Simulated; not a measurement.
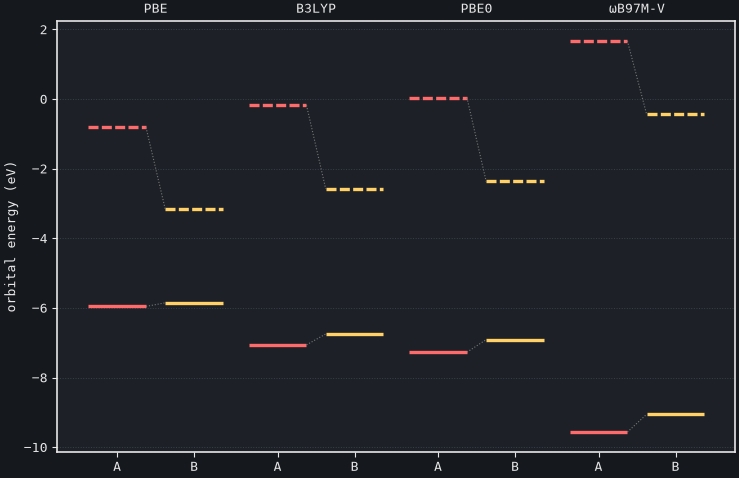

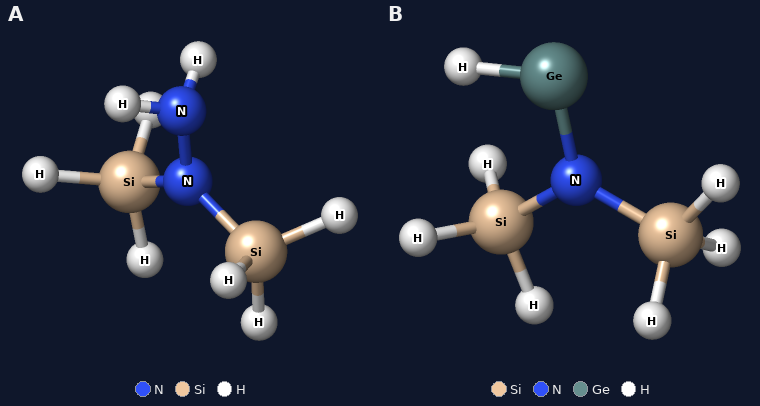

One change: A, Si₂N₂H₈ (SMILES NN([SiH3])[SiH3]), becomes B, GeSi₂NH₇ (SMILES [SiH3][N]([SiH3])[GeH]). NH₂ on N is replaced by GeH. HOMO (solid) and LUMO (dashed) computed in def2-TZVPP at PBE0-D4/def2-TZVP geometries, both minima by their frequencies, gas phase. Empty levels above zero depend strongly on the basis.

Question: What does the change do to HOMO and LUMO?

Answer: PBE: the HOMO rises by 0.10 eV, the LUMO falls by 2.35 eV, and the separation goes from 5.14 to 2.69 eV. B3LYP: the HOMO rises by 0.31 eV, the LUMO falls by 2.40 eV, and the separation goes from 6.88 to 4.17 eV. PBE0: the HOMO rises by 0.36 eV, the LUMO falls by 2.41 eV, and the separation goes from 7.31 to 4.54 eV. ωB97M-V: the HOMO rises by 0.51 eV, the LUMO falls by 2.11 eV, and the separation goes from 11.24 to 8.61 eV.

Question: Do the functionals agree on the effect?

Answer: They agree on the direction for both levels; the HOMO shift lies between 0.10 and 0.51 eV and the LUMO shift between −2.41 and −2.11 eV, while the separations themselves differ by up to 6.1 eV between functionals.
